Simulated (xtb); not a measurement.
# Geometry relaxation, with input and output: SiBr₄ (part 1 of 2)

SiBr₄, computed with GFN2-xTB (xtb 6.7.1 later snapshot).

The geometry comes from this level: GFN2-xTB.

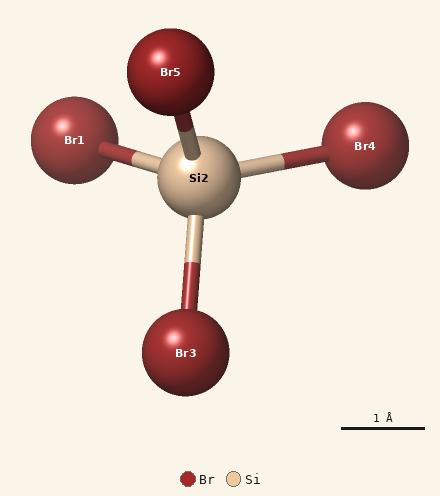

The starting structure (ball-and-stick view, seen at a tilt; atoms are numbered from 1 in the order of the input). Bond lengths as drawn: Br–Si 2.21 Å.

Input file (start.xyz)
```
5

Br    -1.20687     0.11114     1.84647
Si     0.00016     0.00014    -0.00041
Br     1.85143    -1.13780     0.39817
Br    -1.16365    -1.01570    -1.58013
Br     0.51893     2.04221    -0.66410
```

Command:
```bash
xtb start.xyz -u 0 --opt vtight > run.log 2> xtb.err
```

Log
```
* xtb version 6.7.1
   ID    Z sym.   atoms
    1   35 Br     1, 3-5
    2   14 Si     2

           -------------------------------------------------
          |                Calculation Setup                |
           -------------------------------------------------

          program call               : xtb start.xyz -u 0 --opt vtight
          coordinate file            : start.xyz
          omp threads                :                     1

           -------------------------------------------------
          |                 G F N 2 - x T B                 |
           -------------------------------------------------

      * Hamiltonian:
        H0-scaling (s, p, d)           1.850000    2.230000    2.230000
        zeta-weighting                 0.500000
      * Dispersion:
        s8                             2.700000
        a1                             0.520000
        a2                             5.000000
        s9                             5.000000
      * Repulsion:
        kExp                           1.500000    1.000000
        rExp                           1.000000
      * Coulomb:
        alpha                          2.000000
        third order                    shell-resolved
        anisotropic                    true
        a3                             3.000000
        a5                             4.000000
        cn-shift                       1.200000
        cn-exp                         4.000000
        max-rad                        5.000000

          ...................................................
          :                      SETUP                      :
          :.................................................:
          :  # basis functions                  50          :
          :  # atomic orbitals                  45          :
          :  # shells                           15          :
          :  # electrons                        32          :
          :  max. iterations                   250          :
          :  Hamiltonian                  GFN2-xTB          :
          :  restarted?                      false          :
          :  GBSA solvation                  false          :
          :  PC potential                    false          :
          :  electronic temp.          300.0000000     K    :
          :  accuracy                    1.0000000          :
          :  -> integral cutoff          0.2500000E+02      :
          :  -> integral neglect         0.1000000E-07      :
          :  -> SCF convergence          0.1000000E-05 Eh   :
          :  -> wf. convergence          0.1000000E-03 e    :
          :  Broyden damping             0.4000000          :
          :  net charge                          0          :
          :  unpaired electrons                  0          :
          ...................................................

 iter      E             dE          RMSdq      gap      omega  full diag
   1    -17.9381984 -0.179382E+02  0.907E+00    6.58       0.0  T
   2    -17.8660562  0.721422E-01  0.897E+00    4.92       1.0  T
   3    -18.2139126 -0.347856E+00  0.386E+00    6.19       1.0  T
   4    -18.2078859  0.602675E-02  0.282E+00    5.60       1.0  T
   5    -18.2404105 -0.325247E-01  0.136E+00    5.93       1.0  T
   6    -18.2337547  0.665583E-02  0.148E+00    6.11       1.0  T
   7    -18.2449430 -0.111883E-01  0.430E-01    6.08       1.0  T
   8    -18.2456168 -0.673861E-03  0.167E-01    6.08       1.0  T
   9    -18.2457663 -0.149484E-03  0.385E-02    6.07       1.2  T
  10    -18.2457753 -0.900695E-05  0.155E-03    6.07      28.8  T
  11    -18.2457753  0.189057E-07  0.210E-03    6.07      21.3  T
  12    -18.2457753  0.138894E-07  0.275E-03    6.07      16.2  T
  13    -18.2457753 -0.352183E-07  0.443E-04    6.07     101.0  T
  14    -18.2457753 -0.670195E-09  0.334E-05    6.07    1338.7  T

   *** convergence criteria satisfied after 14 iterations ***

         #    Occupation            Energy/Eh            Energy/eV
      -------------------------------------------------------------
         1        2.0000           -0.9231439             -25.1200
       ...           ...                  ...                  ...
        10        2.0000           -0.4782544             -13.0140
        11        2.0000           -0.4716580             -12.8345
        12        2.0000           -0.4716478             -12.8342
        13        2.0000           -0.4716389             -12.8339
        14        2.0000           -0.4649838             -12.6529
        15        2.0000           -0.4649792             -12.6527
        16        2.0000           -0.4649567             -12.6521 (HOMO)
        17                         -0.2418509              -6.5811 (LUMO)
        18                         -0.2396880              -6.5222
        19                         -0.2396245              -6.5205
        20                         -0.2395778              -6.5192
        21                         -0.0818154              -2.2263
       ...                                ...                  ...
        45                          1.2275318              33.4028
      -------------------------------------------------------------
                  HL-Gap            0.2231058 Eh            6.0710 eV
             Fermi-level           -0.3534038 Eh           -9.6166 eV

 SCC (total)                   0 d,  0 h,  0 min,  0.008 sec
 SCC setup                      ...        0 min,  0.000 sec (  0.876%)
 Dispersion                     ...        0 min,  0.000 sec (  0.242%)
 classical contributions        ...        0 min,  0.000 sec (  0.067%)
 integral evaluation            ...        0 min,  0.001 sec ( 14.444%)
 iterations                     ...        0 min,  0.005 sec ( 60.750%)
 molecular gradient             ...        0 min,  0.002 sec ( 22.697%)
 printout                       ...        0 min,  0.000 sec (  0.794%)

         :::::::::::::::::::::::::::::::::::::::::::::::::::::
         ::                     SUMMARY                     ::
         :::::::::::::::::::::::::::::::::::::::::::::::::::::
         :: total energy             -18.213842685146 Eh    ::
         :: gradient norm              0.000191158977 Eh/a0 ::
         :: HOMO-LUMO gap              6.071017622611 eV    ::
         ::.................................................::
         :: SCC energy               -18.245771893715 Eh    ::
         :: -> isotropic ES            0.032377546401 Eh    ::
         :: -> anisotropic ES          0.012747176946 Eh    ::
         :: -> anisotropic XC         -0.014958678219 Eh    ::
         :: -> dispersion             -0.008133140728 Eh    ::
         :: repulsion energy           0.031929208569 Eh    ::
         :: add. restraining           0.000000000000 Eh    ::
         :: total charge              -0.000000000000 e     ::
         :::::::::::::::::::::::::::::::::::::::::::::::::::::

      -----------------------------------------------------------
     |                   =====================                   |
     |                        A N C O P T                        |
     |                   =====================                   |
     |               Approximate Normal Coordinate               |
     |                Rational Function Optimizer                |
      -----------------------------------------------------------

          ...................................................
          :                      SETUP                      :
          :.................................................:
          :   optimization level         verytight          :
          :   max. optcycles                   200          :
          :   ANC micro-cycles                  20          :
          :   degrees of freedom                 9          :
          :.................................................:
          :   RF solver                   davidson          :
          :   write xtbopt.log                true          :
          :   linear?                        false          :
          :   energy convergence         0.1000000E-06 Eh   :
          :   grad. convergence          0.2000000E-03 Eh/α :
          :   maximum RF displ.          1.0000000          :
          :   Hlow (freq-cutoff)         0.1000000E-01      :
          :   Hmax (freq-cutoff)         5.0000000          :
          :   S6 in model hess.         20.0000000          :
          ...................................................

generating ANC from exact Hessian ...
Using Lindh-Hessian (1995)
 Shifting diagonal of input Hessian by    9.9729575602843703E-003
 Lowest  eigenvalues of input Hessian
    0.000000    0.000000    0.000000    0.000000    0.000000    0.000000
    0.010000    0.010001    0.010685    0.010686    0.010688    0.087025
    0.191932    0.192052    0.192224
 Highest eigenvalues
    0.010686    0.010688    0.087025    0.191932    0.192052    0.192224

........................................................................
.............................. CYCLE    1 ..............................
........................................................................

 iter      E             dE          RMSdq      gap      omega  full diag
   1    -18.2457753 -0.182458E+02  0.552E-05    6.07       0.0  T
   2    -18.2457753  0.706990E-11  0.454E-05    6.07     984.3  T
   3    -18.2457753 -0.172840E-10  0.181E-05    6.07    2477.1  T
     SCC iter.                  ...        0 min,  0.001 sec
     gradient                   ...        0 min,  0.002 sec
 * total energy  :   -18.2138427 Eh     change       -0.2117417E-11 Eh
   gradient norm :     0.0001911 Eh/α   predicted     0.0000000E+00 (-100.00%)
   displ. norm   :     0.0085870 α      lambda       -0.5877242E-06
   maximum displ.:     0.0059923 α      in ANC's #5, #3, #6, ...

   *** GEOMETRY OPTIMIZATION CONVERGED AFTER 1 ITERATIONS ***

------------------------------------------------------------------------
 total energy gain   :        -0.0000000 Eh       -0.0000 kcal/mol
 total RMSD          :         0.0000000 a0        0.0000 Å
 total power (kW/mol):        -0.0000000 (step)   -0.0000 (real)
------------------------------------------------------------------------

 ANCopt (total)                0 d,  0 h,  0 min,  0.004 sec
 optimizer setup                ...        0 min,  0.000 sec (  1.285%)
 model hessian                  ...        0 min,  0.000 sec (  1.591%)
 ANC generation                 ...        0 min,  0.000 sec (  0.991%)
 coordinate transformation      ...        0 min,  0.000 sec (  0.184%)
 single point calculation       ...        0 min,  0.004 sec ( 91.611%)
 optimization log               ...        0 min,  0.000 sec (  1.343%)
 hessian update                 ...        0 min,  0.000 sec (  0.016%)
 rational function              ...        0 min,  0.000 sec (  1.966%)

================
 final structure:
================
5
 xtb: 6.7.1
Br          -1.20687000000000        0.11114000000000        1.84647000000000
Si           0.00016000000000        0.00014000000000       -0.00041000000000
Br           1.85143000000000       -1.13780000000000        0.39817000000000
Br          -1.16365000000000       -1.01570000000000       -1.58013000000000
Br           0.51893000000000        2.04221000000000       -0.66410000000000

 Bond Distances (Angstroems)
 ---------------------------
Br1-Si2=2.2091       Si2-Br1=2.2091       Si2-Br3=2.2093       Si2-Br4=2.2095       Si2-Br5=2.2090       Br3-Si2=2.2093
Br4-Si2=2.2095       Br5-Si2=2.2090
 Br Si Rav=2.2092 sigma=0.0002  Rmin=2.2090  Rmax=2.2095     4

 selected bond angles (degree)
```

Timing: the xtb run behind this (5 atoms in its input) took 0.03 s of wall time on one thread of Arm Neoverse V2. The host was shared with other jobs.
